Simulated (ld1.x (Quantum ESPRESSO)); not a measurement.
# Pseudopotential generation for tellurium: PAW, PBE

Task: generate the file, and judge it by its errors in other configurations, its logarithmic derivatives, its ghosts and its cutoff.

Method: ld1.x (Quantum ESPRESSO) 7.5, PBE, scalar-relativistic.

### 1 Starting point

The settings as typed:

* element: tellurium (Te, Z = 52)
* type: PAW
* frozen core: [Kr]
* valence charge: 16
* reference configuration: 4d10 5s1 5p5
* partial waves: 5s (bound): rcut 1.35, rcutus 1.75 bohr; 5s channel at 0.55 Ry: rcut 1.35, rcutus 1.75 bohr; 5p (bound): rcut 1.60, rcutus 2.00 bohr; 5p channel at 0.45 Ry: rcut 1.60, rcutus 2.00 bohr; 4d (bound): rcut 1.45, rcutus 1.55 bohr; 4d channel at -2.75 Ry: rcut 1.45, rcutus 1.55 bohr; 4f channel at 0.05 Ry: rcut 2.00, rcutus 2.15 bohr; 4f channel at 0.75 Ry: rcut 2.00, rcutus 2.15 bohr
* local potential: all-electron potential smoothed inside 1.50 bohr (lloc = -1)
* core correction: Bessel-smoothed model core, default radius (core density twice the valence density)
* augmentation charge: GAUSS, radius 1.00 bohr

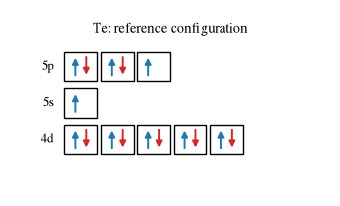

The outer shells as boxes. The arrows follow Hund's rule for the drawing; the calculation itself is spin-unpolarised.

### 2 Generation

File Te.in:

```
 &input
   title='Te', zed=52., rel=1, dft='PBE', iswitch=3,
   config='[Kr] 4d10 4f-2 5s1 5p5',
   nld=4, rlderiv=2.35, eminld=-5.0, emaxld=5.0, deld=0.02
 /
 &inputp
   pseudotype=3, lpaw=.true., tm=.true., lloc=-1, rcloc=1.50,
   nlcc=.true., new_core_ps=.true.,
   which_augfun='GAUSS', rmatch_augfun=1.00,
   file_pseudopw='Te.UPF', file_wfcaegen='ae.wfc', file_wfcncgen='nc.wfc', file_beta='beta', file_chi='chi', file_wfcusgen='us.wfc'
 /
8
5S  1  0   1.00   0.00  1.35  1.75  0.0
5S  1  0   0.00   0.55  1.35  1.75  0.0
5P  2  1   5.00   0.00  1.60  2.00  0.0
5P  2  1   0.00   0.45  1.60  2.00  0.0
4D  3  2  10.00   0.00  1.45  1.55  0.0
4D  3  2   0.00  -2.75  1.45  1.55  0.0
4F  4  3  -2.00   0.05  2.00  2.15  0.0
4F  4  3  -2.00   0.75  2.00  2.15  0.0
 &test
   configts(1)='4d10 5s1 5p5'
 /
```

On the command line:

```
$ ld1.x < Te.in > Te.out
```

The output, Te.out (without the banner and most projector matrices):

```text
     Program LD1 v.7.5
     --------------------------- All-electron run ----------------------------

     Te
     scalar relativistic calculation

     atomic number is 52.00
     dft =PBE   lsd =0 sic =0 latt =0  beta=0.20 tr2=1.0E-14
     Exchange-correlation= PBE
                           (   1   4   3   4   0   0   0)
     mesh =1245 r(mesh) =  99.36066 a.u. xmin = -7.00 dx = 0.01250
     1 Ry =  13.60569312 eV, c = 137.03599908

     n l     nl                  e(Ry)          e(Ha)          e(eV)
     1 0     1S 1( 2.00)     -2324.8163     -1162.4082    -31630.7375
     2 0     2S 1( 2.00)      -356.5972      -178.2986     -4851.7523
     2 1     2P 1( 6.00)      -320.1158      -160.0579     -4355.3979
     3 0     3S 1( 2.00)       -71.0488       -35.5244      -966.6678
     3 1     3P 1( 6.00)       -59.1915       -29.5957      -805.3409
     4 0     4S 1( 2.00)       -12.1861        -6.0931      -165.8006
     4 1     4P 1( 6.00)        -8.5120        -4.2560      -115.8114
     3 2     3D 1(10.00)       -41.2681       -20.6340      -561.4809
     4 2     4D 1(10.00)        -3.1603        -1.5801       -42.9976
     5 0     5S 1( 1.00)        -1.1655        -0.5828       -15.8577
     5 1     5P 1( 5.00)        -0.4780        -0.2390        -6.5040

     final scf error:  4.7E-15 reached in  25 iterations

     Etot =  -13588.289507 Ry,   -6794.144754 Ha, -184878.097105 eV

     Ekin =   14237.354271 Ry,    7118.677135 Ha,  193709.073091 eV
     Encl =  -32866.072902 Ry,  -16433.036451 Ha, -447165.702064 eV
     Eh   =    5391.357854 Ry,    2695.678927 Ha,   73353.160480 eV
     Exc  =    -350.928730 Ry,    -175.464365 Ha,   -4774.628613 eV

     normalization and overlap integrals

     s(1S/1S) =  1.000000  <r> =   0.0278  <r2> =    0.0010  r(max) =   0.0178
     s(2S/2S) =  1.000000  <r> =   0.1198  <r2> =    0.0169  r(max) =   0.1014
     s(2P/2P) =  1.000000  <r> =   0.1048  <r2> =    0.0134  r(max) =   0.0810
     s(3S/3S) =  1.000000  <r> =   0.3221  <r2> =    0.1186  r(max) =   0.2934
     s(3P/3P) =  1.000000  <r> =   0.3202  <r2> =    0.1189  r(max) =   0.2861
     s(4S/4S) =  1.000000  <r> =   0.7645  <r2> =    0.6605  r(max) =   0.7038
     s(4P/4P) =  1.000000  <r> =   0.8208  <r2> =    0.7681  r(max) =   0.7399
     s(3D/3D) =  1.000000  <r> =   0.2968  <r2> =    0.1043  r(max) =   0.2372
     s(4D/4D) =  1.000000  <r> =   0.9697  <r2> =    1.1051  r(max) =   0.8076
     s(5S/5S) =  1.000000  <r> =   2.0666  <r2> =    4.8473  r(max) =   1.7749
     s(5P/5P) =  1.000000  <r> =   2.6189  <r2> =    7.9358  r(max) =   2.1410

     ------------------------ End of All-electron run ------------------------

     --------------------- Generating PAW atomic setup --------------------

      Generating local potential from pseudized AE potential:
      Matching radius rcloc =   1.5000

      Local pseudo, rcloc= 1.490 Estimated cut-off energy=    11.26 Ry

      Computing core charge for nlcc:

       r > 0.58 : true rho core
      Core charge pseudized with two Bessel functions
      Integrated core pseudo-charge :  15.65
      Wfc-us  5S rcutus= 1.731  Estimated cut-off energy=    14.61 Ry
      Wfc-us  5S rcutus= 1.731  Estimated cut-off energy=    17.05 Ry
      Wfc-us  5P rcutus= 2.011  Estimated cut-off energy=    18.21 Ry
      Wfc-us  5P rcutus= 2.011  Estimated cut-off energy=    19.59 Ry
      Wfc-us  4D rcutus= 1.566  Estimated cut-off energy=    49.27 Ry
      Wfc-us  4D rcutus= 1.566  Estimated cut-off energy=    54.26 Ry
      Wfc-us  4F rcutus= 2.168  Estimated cut-off energy=    30.27 Ry
      Wfc-us  4F rcutus= 2.168  Estimated cut-off energy=    31.15 Ry

     Required augmentation: GAUSS   radius:    1.000000
     Message from routine us2paw:
     GAUSS augmentation functions are ususally harder than BESSEL; use BESSEL instead unless you have discontinuity in local potential

     Estimated PAW energy = -511.286088 Ryd

     The PAW screened D coefficients
     1.60411     1.58450     0.00000     0.00000     0.00000     0.00000
     0.00000     0.00000
     1.58450     1.56692     0.00000     0.00000     0.00000     0.00000
     0.00000     0.00000
     0.00000     0.00000     0.81973     0.85076     0.00000     0.00000
     0.00000     0.00000
     0.00000     0.00000     0.85076     0.88416     0.00000     0.00000
     0.00000     0.00000
     0.00000     0.00000     0.00000     0.00000    -2.90074    -1.52875
     0.00000     0.00000
     0.00000     0.00000     0.00000     0.00000    -1.52875    -0.80601
     0.00000     0.00000
     0.00000     0.00000     0.00000     0.00000     0.00000     0.00000
    -0.04958    -0.05096
     0.00000     0.00000     0.00000     0.00000     0.00000     0.00000
    -0.05096    -0.04421

     The PAW descreened D coefficients (US)
     0.45643     0.34995     0.00000     0.00000     0.00000     0.00000
     0.00000     0.00000
     0.34995     0.26283     0.00000     0.00000     0.00000     0.00000
     0.00000     0.00000
     0.00000     0.00000    -0.26440    -0.32402     0.00000     0.00000
     0.00000     0.00000
     0.00000     0.00000    -0.32402    -0.38177     0.00000     0.00000
     0.00000     0.00000
     0.00000     0.00000     0.00000     0.00000     6.82172     3.73578
     0.00000     0.00000
     0.00000     0.00000     0.00000     0.00000     3.73578     2.04517
     0.00000     0.00000
     0.00000     0.00000     0.00000     0.00000     0.00000     0.00000
     0.54396     0.77486
     0.00000     0.00000     0.00000     0.00000     0.00000     0.00000
     0.77486     1.07277

     ------------------- End of pseudopotential generation -------------------

     [... the all-electron block is printed once more ...]


     Computing logarithmic derivative in   2.35144
     Computing logarithmic derivative in   2.35144
     Computing the partial wave expansion
     R is outside the sphere for l=    0 j= 0.00
     R is outside the sphere for l=    0 j= 0.00
     R is outside the sphere for l=    1 j= 0.00
     R is outside the sphere for l=    1 j= 0.00
     R is outside the sphere for l=    2 j= 0.00
     R is outside the sphere for l=    2 j= 0.00
     R is outside the sphere for l=    3 j= 0.00
     R is outside the sphere for l=    3 j= 0.00

     ---------------------- Testing the pseudopotential ----------------------

     Te
     scalar relativistic calculation

     atomic number is 52.00   valence charge is 16.00
     dft = SLA  PW   PBX  PBC   lsd =0 sic =0 latt =0  beta=0.20 tr2=1.0E-14
     mesh =1245 r(mesh) =  99.36066 xmin = -7.00 dx = 0.01250

     n l     nl             e AE (Ry)        e PS (Ry)    De AE-PS (Ry)
     3 2     4D   1(10.00)       -3.16026       -3.16027        0.00001
     1 0     5S   1( 1.00)       -1.16552       -1.16553        0.00001
     2 1     5P   1( 5.00)       -0.47804       -0.47804        0.00000

     eps = 4.1E-16  iter =  4

     Etot =  -13588.289507 Ry,   -6794.144754 Ha, -184878.097105 eV
     Etotps =  -511.286122 Ry,    -255.643061 Ha,   -6956.402080 eV

     Ekin =     334.604195 Ry,     167.302098 Ha,    4552.521999 eV
     Encl =    -655.891251 Ry,    -327.945626 Ha,   -8923.855086 eV
     Ehrt =     160.929652 Ry,      80.464826 Ha,    2189.559459 eV
     Ecxc =    -350.928719 Ry,    -175.464359 Ha,   -4774.628452 eV
     (Ecc =     -45.068114 Ry,     -22.534057 Ha,    -613.182933 eV)

     ---------------------- End of pseudopotential test ----------------------
```

Wall time 2.2 s (1 thread of Neoverse-V1, shared host). This counts the later configuration tests of the new file too.

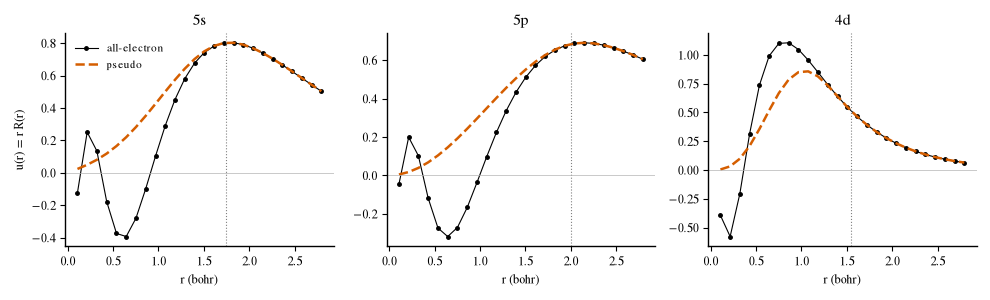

Bound waves of the atom and their pseudo partners (5s, 5p, 4d), with the matching radii dotted. The curves join 26 sampled radii, too few to resolve the innermost nodes.

### 3 Testing the new file in other configurations

File Te.test.in:

```
 &input
   title='Te', zed=52., rel=1, dft='PBE', iswitch=2,
   config='[Kr] 4d10 4f-2 5s1 5p5'
 /
 &test
   file_pseudo='Te.UPF', nconf=8,
   configts(1)='4d10 5s1 5p5',
   configts(2)='4d10 5s2 5p4',
   configts(3)='4d10 5s2 5p3',
   configts(4)='4d10 5s2 5p2',
   configts(5)='4d9 5s2 5p4',
   configts(6)='4d10 5s2 5p0',
   configts(7)='4d10 5s2 5p3.5',
   configts(8)='4d10 5s1 5p4'
 /
```

On the command line:

```
$ ld1.x < Te.test.in > Te.test.out
```

Te.test.out, the pseudopotential blocks:

```text
     ---------------------- Testing the pseudopotential ----------------------

     Te
     scalar relativistic calculation

     atomic number is 52.00   valence charge is 16.00
     dft =SLA  PW   PBX  PBC   lsd =0 sic =0 latt =0  beta=0.20 tr2=1.0E-14
     mesh =1245 r(mesh) =  99.36066 xmin = -7.00 dx = 0.01250

     n l     nl             e AE (Ry)        e PS (Ry)    De AE-PS (Ry)
     3 2     4D   1(10.00)       -3.16026       -3.16027        0.00001
     1 0     5S   1( 1.00)       -1.16552       -1.16553        0.00001
     2 1     5P   1( 5.00)       -0.47804       -0.47804        0.00000

     eps = 4.1E-16  iter =  4

     Etot =  -13588.289507 Ry,   -6794.144754 Ha, -184878.097105 eV
     Etotps =  -511.286122 Ry,    -255.643061 Ha,   -6956.402080 eV

     Ekin =     334.604195 Ry,     167.302098 Ha,    4552.521999 eV
     Encl =    -655.891251 Ry,    -327.945626 Ha,   -8923.855086 eV
     Ehrt =     160.929652 Ry,      80.464826 Ha,    2189.559459 eV
     Ecxc =    -350.928719 Ry,    -175.464359 Ha,   -4774.628452 eV
     (Ecc =     -45.068114 Ry,     -22.534057 Ha,    -613.182933 eV)

     ---------------------- End of pseudopotential test ----------------------

     ---------------------- Testing the pseudopotential ----------------------

     Te
     [...]
     n l     nl             e AE (Ry)        e PS (Ry)    De AE-PS (Ry)
     3 2     4D   1(10.00)       -3.06146       -3.06091       -0.00055
     1 0     5S   1( 2.00)       -1.11044       -1.11038       -0.00005
     2 1     5P   1( 4.00)       -0.43754       -0.43755        0.00000

     eps = 4.6E-15  iter = 10

     Etot =  -13588.969734 Ry,   -6794.484867 Ha, -184887.352059 eV
     Etotps =  -511.966385 Ry,    -255.983192 Ha,   -6965.657519 eV
     dEtot_ae =      -0.680227 Ry
     dEtot_ps =      -0.680262 Ry,   Delta E=       0.000036 Ry

     [...]
     ---------------------- End of pseudopotential test ----------------------

     ---------------------- Testing the pseudopotential ----------------------

     Te
     [...]
     n l     nl             e AE (Ry)        e PS (Ry)    De AE-PS (Ry)
     3 2     4D   1(10.00)       -3.72467       -3.72451       -0.00016
     1 0     5S   1( 2.00)       -1.72300       -1.72293       -0.00007
     2 1     5P   1( 3.00)       -1.00564       -1.00562       -0.00002

     eps = 5.8E-15  iter = 13

     Etot =  -13588.254684 Ry,   -6794.127342 Ha, -184877.623306 eV
     Etotps =  -511.251157 Ry,    -255.625578 Ha,   -6955.926346 eV
     dEtot_ae =       0.034824 Ry
     dEtot_ps =       0.034966 Ry,   Delta E=      -0.000142 Ry

     [...]
     ---------------------- End of pseudopotential test ----------------------

     ---------------------- Testing the pseudopotential ----------------------

     Te
     [...]
     n l     nl             e AE (Ry)        e PS (Ry)    De AE-PS (Ry)
     3 2     4D   1(10.00)       -4.48250       -4.48336        0.00087
     1 0     5S   1( 2.00)       -2.40445       -2.40444       -0.00001
     2 1     5P   1( 2.00)       -1.63930       -1.63929       -0.00001

     eps = 4.9E-17  iter = 10

     Etot =  -13586.937253 Ry,   -6793.468626 Ha, -184859.698745 eV
     Etotps =  -509.933398 Ry,    -254.966699 Ha,   -6937.997331 eV
     dEtot_ae =       1.352255 Ry
     dEtot_ps =       1.352724 Ry,   Delta E=      -0.000470 Ry

     [...]
     ---------------------- End of pseudopotential test ----------------------

     ---------------------- Testing the pseudopotential ----------------------

     Te
     [...]
     n l     nl             e AE (Ry)        e PS (Ry)    De AE-PS (Ry)
     3 2     4D   1( 9.00)       -4.20658       -4.22004        0.01346  !
     1 0     5S   1( 2.00)       -1.88482       -1.88584        0.00102
     2 1     5P   1( 4.00)       -1.11336       -1.11454        0.00117

     eps = 9.7E-15  iter = 10

     Etot =  -13585.349634 Ry,   -6792.674817 Ha, -184838.098092 eV
     Etotps =  -508.338236 Ry,    -254.169118 Ha,   -6916.294046 eV
     dEtot_ae =       2.939873 Ry
     dEtot_ps =       2.947886 Ry,   Delta E=      -0.008013 Ry

     [...]
     ---------------------- End of pseudopotential test ----------------------

     ---------------------- Testing the pseudopotential ----------------------

     Te
     [...]
     n l     nl             e AE (Ry)        e PS (Ry)    De AE-PS (Ry)
     3 2     4D   1(10.00)       -6.21646       -6.22278        0.00632  !
     1 0     5S   1( 2.00)       -3.91293       -3.91375        0.00082
     2 1     5P   1( 0.00)       -3.04765       -3.04818        0.00053

     eps = 5.9E-15  iter = 11

     Etot =  -13582.278844 Ry,   -6791.139422 Ha, -184796.317860 eV
     Etotps =  -505.273401 Ry,    -252.636701 Ha,   -6874.594844 eV
     dEtot_ae =       6.010664 Ry
     dEtot_ps =       6.012721 Ry,   Delta E=      -0.002057 Ry

     [...]
     ---------------------- End of pseudopotential test ----------------------

     ---------------------- Testing the pseudopotential ----------------------

     Te
     [...]
     n l     nl             e AE (Ry)        e PS (Ry)    De AE-PS (Ry)
     3 2     4D   1(10.00)       -3.37963       -3.37920       -0.00042
     1 0     5S   1( 2.00)       -1.40661       -1.40654       -0.00007
     2 1     5P   1( 3.50)       -0.71205       -0.71205       -0.00001

     eps = 5.2E-15  iter =  9

     Etot =  -13588.683276 Ry,   -6794.341638 Ha, -184883.454598 eV
     Etotps =  -511.679854 Ry,    -255.839927 Ha,   -6961.759075 eV
     dEtot_ae =      -0.393768 Ry
     dEtot_ps =      -0.393732 Ry,   Delta E=      -0.000037 Ry

     [...]
     ---------------------- End of pseudopotential test ----------------------

     ---------------------- Testing the pseudopotential ----------------------

     Te
     [...]
     n l     nl             e AE (Ry)        e PS (Ry)    De AE-PS (Ry)
     3 2     4D   1(10.00)       -3.82493       -3.82541        0.00048
     1 0     5S   1( 1.00)       -1.78038       -1.78041        0.00003
     2 1     5P   1( 4.00)       -1.05093       -1.05094        0.00001

     eps = 6.6E-15  iter =  9

     Etot =  -13587.531278 Ry,   -6793.765639 Ha, -184867.780870 eV
     Etotps =  -510.527704 Ry,    -255.263852 Ha,   -6946.083275 eV
     dEtot_ae =       0.758229 Ry
     dEtot_ps =       0.758418 Ry,   Delta E=      -0.000189 Ry

     [...]
     ---------------------- End of pseudopotential test ----------------------
```

Energies count from the reference configuration 4d10 5s1 5p5; the error is all-electron less pseudo.

| valence configuration | charge | ΔE all-electron (eV) | error AE − PS (meV) |
| --- | --- | --- | --- |
| 4d10 5s2 5p4 | 0 | -9.255 | +0.5 |
| 4d10 5s2 5p3 | +1 | 0.474 | -1.9 |
| 4d10 5s2 5p2 | +2 | 18.398 | -6.4 |
| 4d9 5s2 5p4 | +1 | 39.999 | -109 |
| 4d10 5s2 5p0 | +4 | 81.779 | -28 |
| 4d10 5s2 5p3.5 | +0.5 | -5.357 | -0.5 |
| 4d10 5s1 5p4 | +1 | 10.316 | -2.6 |

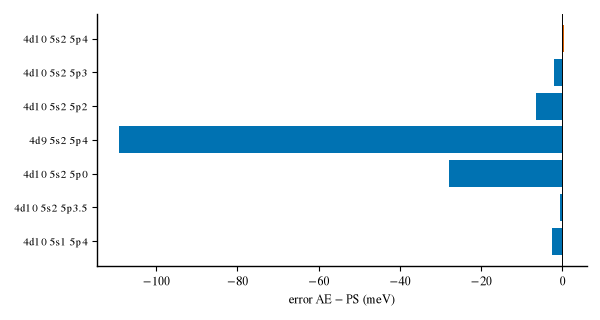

Error of the potential in each test configuration.

### 4 Logarithmic derivatives

Taken from the files of the generation run. The phase is arctan(r·u′/u) with u = r·R, unwrapped, with energies in Ry. A pole is an energy at which the radial function vanishes at the test radius. The pseudo phase is shifted by a multiple of π to meet the all-electron one at the reference energy. Levels narrower than the energy grid can be missing from the poles. The last column is the largest difference on the grid between −1 and +1 Ry.

| channel | radius (bohr) | reference (Ry) | poles AE | poles PS | window around the reference with phases within 0.05 rad (Ry) | largest difference near zero (rad) |
| --- | --- | --- | --- | --- | --- | --- |
| s | 2.35 | -1.17 | 0.51 | 0.51 | below 4.8 | 0.000 |
| p | 2.35 | -0.48 | 2.03 | 2.02, 3.32 | below 3.0 | 0.000 |
| d | 2.35 | -3.16 | -3.09, 4.69 | -3.09, 4.70 | the whole range | 0.004 |
| f | 2.35 | 0.05 | 2.48 | 2.48 | below 3.6 | 0.000 |

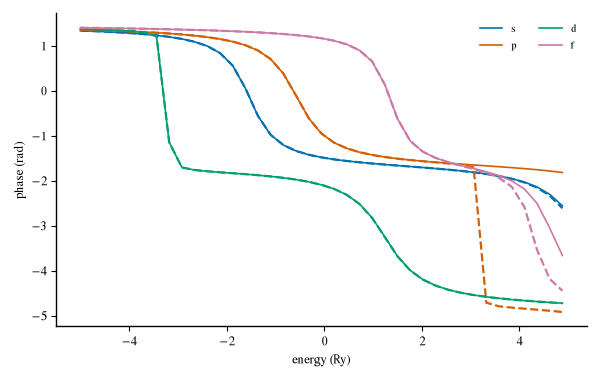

All-electron (solid) and pseudo (dashed) phases against energy.

### 5 Plane-wave convergence, by spherical Bessel functions

A separate test, outside the generator: the pseudo-atom's Hamiltonian at the reference potential is diagonalised in spherical Bessel functions j_l(qr) that vanish at 20 bohr, with q² up to the cutoff.

All-electron valence levels (Ry): 5s -1.1655, 5p -0.4780, 4d -3.1603. The lowest levels of each channel (Ry) by cutoff; the last column sums, over occupied levels, occupation times the distance from the level at 400 Ry. A positive value at high cutoff is not a bound level.

```csv
cutoff (Ry),s #1,s #2,p #1,d #1,f #1,Σ f·Δε (mRy)
8,-1.1571,-0.0410,-0.4772,-0.4541,0.1135,27074.8
12,-1.1632,-0.0420,-0.4777,-1.2918,0.1135,18689.1
18,-2.6336,-1.1642,-0.4779,-2.3853,0.1135,7752.0
25,-4.0608,-1.1652,-0.4780,-2.8937,0.1135,2666.2
35,-5.0966,-1.1654,-0.4780,-3.1363,0.1135,240.2
50,-5.4103,-1.1655,-0.4781,-3.1590,0.1135,12.5
60,-5.4301,-1.1655,-0.4781,-3.1595,0.1135,8.2
80,-5.4361,-1.1656,-0.4781,-3.1601,0.1135,1.4
100,-5.4370,-1.1656,-0.4781,-3.1602,0.1135,0.8
120,-5.4370,-1.1656,-0.4781,-3.1603,0.1135,0.3
400,-5.4370,-1.1656,-0.4781,-3.1603,0.1135,0.0
```

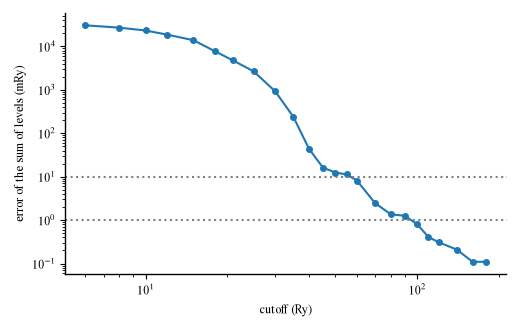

Occupation-weighted error of the valence levels against the cutoff; the dotted lines mark 10 and 1 mRy.

The sum stays within 10 mRy from 60 Ry and within 1 mRy from 100 Ry. The sum leaves out empty levels, which can need more. Ghost test: ghost state, bound below the all-electron valence or empty levels of the same l: s at -74.0 eV.

### 6 Outcome

```
                                                quantity                      value
               cutoffs for 10 and 1 mRy, occupied levels           60 Ry and 100 Ry
                                            bound ghosts             s at -73.97 eV
                            largest test error (AE − PS)  -109 meV, for 4d9 5s2 5p4
largest phase difference near zero energy, channels read                  0.004 rad
         lowest eigenvalue of the overlap (Bessel basis)                  0.478 (s)
```

What this shows: It has a bound ghost (s), a state that the atom doesn't have, and that rules the file out. The worst unpolarised test, 4d9 5s2 5p4, is off by 109 meV on 40.0 eV; by total energies transferability rates as fair for so large an energy. The potential is of middling hardness: the looser tolerance needs 60 Ry. The slowest occupied level is 4d: taken alone it needs 60 Ry to come within 1 mRy, against 21 Ry for 5s. Near zero energy the phases of the channels with partial waves agree within 0.004 rad.
